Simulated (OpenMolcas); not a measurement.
**Energy and gradient calculation, with input and output: HfH₄O₄ (part 1 of 2)**

System: HfH₄O₄, SMILES O[Hf](O)(O)O.
Method: PBE/def2-SVP, RKS (OpenMolcas 26.06).

The geometry comes from this level: PBE0-D4/def2-TZVP.

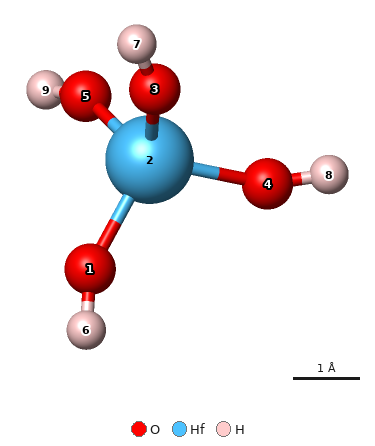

The structure (ball-and-stick view, seen at a tilt; atoms are numbered from 1 in the order of the input). Sticks mark near contacts. Bond lengths as drawn: Hf–O 1.93 Å and H–O 0.95 Å.

## Summary

| quantity | value |
| --- | --- |
| outcome | converged |
| total energy | −351.049446 hartree |
| basis functions | 108 |
| largest force | 0.789 eV/Å |
| HOMO | −6.55 eV |
| LUMO | −0.47 eV |
| dipole moment | 0.00 debye |
| hardware | 1 thread of Intel Xeon (Granite Rapids), 64 GiB of memory available, shared host |
| wall time | 32 s |
| peak memory | 0.63 GiB |

## Input file
```
* H4HfO4 Kohn-Sham DFT

&GATEWAY
 BasLib = $CurrDir
 Coord = geom.xyz
 Basis = def2-SVP
 Group = NoSym

&SEWARD
 GridInput
 Grid=UltraFine
 End of Grid

&SCF
 KSDFT = PBE
 Thresholds = 1e-10 1e-07 1e-07 1e-05
 PrOrbitals = 0

&ALASKA
```

## File geom.xyz
```
9

O     -0.465480     0.093230     1.875660
Hf    -0.000030    -0.000030    -0.000040
O      1.882280     0.386640    -0.225910
O     -0.373310    -1.778130    -0.665360
O     -1.043620     1.298150    -0.984570
H     -0.650000    -0.255480     2.740830
H      2.637200     0.928630    -0.427210
H     -0.213580    -2.562040    -1.179310
H     -1.773460     1.889040    -1.134080
```

Command:
```bash
export MOLCAS_MEM=1860
pymolcas run.input > run.log
```

## What the program printed
```
--- Start Module: gateway ---

                                              &GATEWAY

                       available to each process: 1.9 GB of memory, 1 thread

 Basis Set     1 Label: O.DEF2-SVP
 Basis set is read from library:.
 basistype.tbl is not found

 Basis Set     2 Label: HF.DEF2-SVP
 Basis set is read from library:.
 basistype.tbl is not found

 Basis Set     3 Label: O.DEF2-SVP
 Basis set is read from library:.
 basistype.tbl is not found

 Basis Set     4 Label: H.DEF2-SVP
 Basis set is read from library:.
 basistype.tbl is not found

++    Symmetry information:
      ---------------------

                    Character Table for C1

                             E
                    a        1  x, y, xy, Rz, z, xz, Ry, yz, Rx, I
--

++    Basis set information:
      ----------------------

      Basis set label: O.DEF2-SVP.........

      Electronic valence basis set:
      ------------------
      Associated Effective Charge   8.000000 au
      Associated Actual Charge      8.000000 au
      Nuclear Model: Point charge

      Shell  nPrim  nBasis  Cartesian Spherical Contaminant
         s       7       3        X
         p       4       2        X
         d       1       1                 X

      Basis set label: HF.DEF2-SVP....ECP.....

      Electronic valence basis set:
      ------------------
      Associated Effective Charge  12.000000 au
      Associated Actual Charge     72.000000 au
      Nuclear Model: Point charge

      Shell  nPrim  nBasis  Cartesian Spherical Contaminant
         s       7       6        X
         p       6       3        X
         d       5       2                 X
         f       1       1                 X

      Pseudo Potential specification:
      =======================================

      Number of Core Electrons:  60

      Potential  nTerms
           H       1
         s-H       3
         p-H       3
         d-H       3

      Effective Core Potential specification:
      =======================================

      Basis set label: O.DEF2-SVP.........

      Electronic valence basis set:
      ------------------
      Associated Effective Charge   8.000000 au
      Associated Actual Charge      8.000000 au
      Nuclear Model: Point charge

      Shell  nPrim  nBasis  Cartesian Spherical Contaminant
         s       7       3        X
         p       4       2        X
         d       1       1                 X

      Basis set label: H.DEF2-SVP.........

      Electronic valence basis set:
      ------------------
      Associated Effective Charge   1.000000 au
      Associated Actual Charge      1.000000 au
      Nuclear Model: Point charge

      Shell  nPrim  nBasis  Cartesian Spherical Contaminant
         s       4       2        X
         p       1       1        X
--

++    Molecular structure info:
      -------------------------

                    ************************************************
                    **** Cartesian Coordinates / bohr, angstrom ****
                    ************************************************

     Center  Label                x              y              z                     x              y              z
        1      O1              -0.879630       0.176179       3.544484             -0.465480       0.093230       1.875660
        2      HF2             -0.000057      -0.000057      -0.000076             -0.000030      -0.000030      -0.000040
        3      O3               3.556994       0.730644      -0.426908              1.882280       0.386640      -0.225910
        4      O4              -0.705454      -3.360179      -1.257348             -0.373310      -1.778130      -0.665360
        5      O5              -1.972156       2.453148      -1.860568             -1.043620       1.298150      -0.984570
        6      H6              -1.228322      -0.482787       5.179418             -0.650000      -0.255480       2.740830
        7      H7               4.983586       1.754856      -0.807310              2.637200       0.928630      -0.427210
        8      H8              -0.403608      -4.841554      -2.228573             -0.213580      -2.562040      -1.179310
        9      H9              -3.351354       3.569768      -2.143101             -1.773460       1.889040      -1.134080

                    ***************************************
                    *    InterNuclear Distances / bohr    *
                    ***************************************

               1 O1            2 HF2           3 O3            4 O4            5 O5            6 H6
    1 O1       0.000000
    2 HF2      3.656311        0.000000
    3 O3       5.980218        3.656326        0.000000
    4 O4       5.966050        3.656329        5.965980        0.000000
    5 O5       5.965969        3.656340        5.966062        5.980232        0.000000
    6 H6       1.796895        5.344981        7.470111        7.069988        7.663837        0.000000
    7 H7       7.470450        5.344908        1.796909        7.663634        7.069604        8.912674
    8 H8       7.663708        5.345012        7.069777        1.796903        7.470505        8.634659
    9 H9       7.069263        5.344848        7.663629        7.470576        1.796901        8.634220

               7 H7            8 H8            9 H9
    7 H7       0.000000
    8 H8       8.634493        0.000000
    9 H9       8.634203        8.913296        0.000000

                    *******************************************
                    *    InterNuclear Distances / angstrom    *
                    *******************************************

               1 O1            2 HF2           3 O3            4 O4            5 O5            6 H6
    1 O1       0.000000
    2 HF2      1.934836        0.000000
    3 O3       3.164595        1.934844        0.000000
    4 O4       3.157098        1.934846        3.157061        0.000000
    5 O5       3.157055        1.934852        3.157104        3.164603        0.000000
    6 H6       0.950876        2.828442        3.953012        3.741277        4.055528        0.000000
    7 H7       3.953192        2.828403        0.950883        4.055421        3.741074        4.716384
    8 H8       4.055460        2.828458        3.741165        0.950880        3.953221        4.569265
    9 H9       3.740893        2.828372        4.055418        3.953259        0.950879        4.569032

               7 H7            8 H8            9 H9
    7 H7       0.000000
    8 H8       4.569177        0.000000
    9 H9       4.569023        4.716713        0.000000
--

            Nuclear Potential Energy            209.79906712 au

--- Stop Module: gateway /rc=_RC_ALL_IS_WELL_ ---

--- Start Module: seward ---

                                              &SEWARD

                       available to each process: 1.9 GB of memory, 1 thread

               SEWARD will generate:
                  Multipole Moment integrals up to order  2
                  Kinetic Energy integrals
                  Nuclear Attraction integrals (point charge)
                  One-Electron Hamiltonian integrals modified with ECP contributions
                  Velocity integrals
                  Pseudo Potential integrals
                  Orbital angular momentum around ( -0.0001  -0.0001  -0.0001 )
                  Velocity quadrupole around ( -0.0001  -0.0001  -0.0001 )
                  Two-Electron Repulsion integrals

                   Integrals are discarded if absolute value <: 1.00E-14
                   Integral cutoff threshold is set to       <: 1.00E-16

            Nuclear Potential Energy            209.79906712 au

      Basis set specifications :
      Symmetry species         a
      Basis functions          108

--- Stop Module: seward /rc=_RC_ALL_IS_WELL_ ---
--- Module seward spent 2 seconds ---

--- Start Module: scf ---

                                                &SCF

                       available to each process: 1.9 GB of memory, 1 thread

 ###############################################################################
 ###     Minimized-density-differences option turned off!                    ###
 ###############################################################################
++    Input section:
      --------------

      Header of the integral files:

      Cartesian coordinates in angstrom:
      -----------------------------------------------------
      No.  Label        X            Y            Z
      -----------------------------------------------------
       1   O1        -0.46548000   0.09323000   1.87566000
       2   HF2       -0.00003000  -0.00003000  -0.00004000
       3   O3         1.88228000   0.38664000  -0.22591000
       4   O4        -0.37331000  -1.77813000  -0.66536000
       5   O5        -1.04362000   1.29815000  -0.98457000
       6   H6        -0.65000000  -0.25548000   2.74083000
       7   H7         2.63720000   0.92863000  -0.42721000
       8   H8        -0.21358000  -2.56204000  -1.17931000
       9   H9        -1.77346000   1.88904000  -1.13408000
      -----------------------------------------------------
      Nuclear repulsion energy =  209.79906712
--

++    Orbital specifications:
      -----------------------

      Symmetry species               1
                                     a
      Frozen orbitals                0
      Occupied orbitals             24
      Secondary orbitals            84
      Deleted orbitals               0
      Total number of orbitals     108
      Number of basis functions    108
--

      Molecular charge                           0.000
```
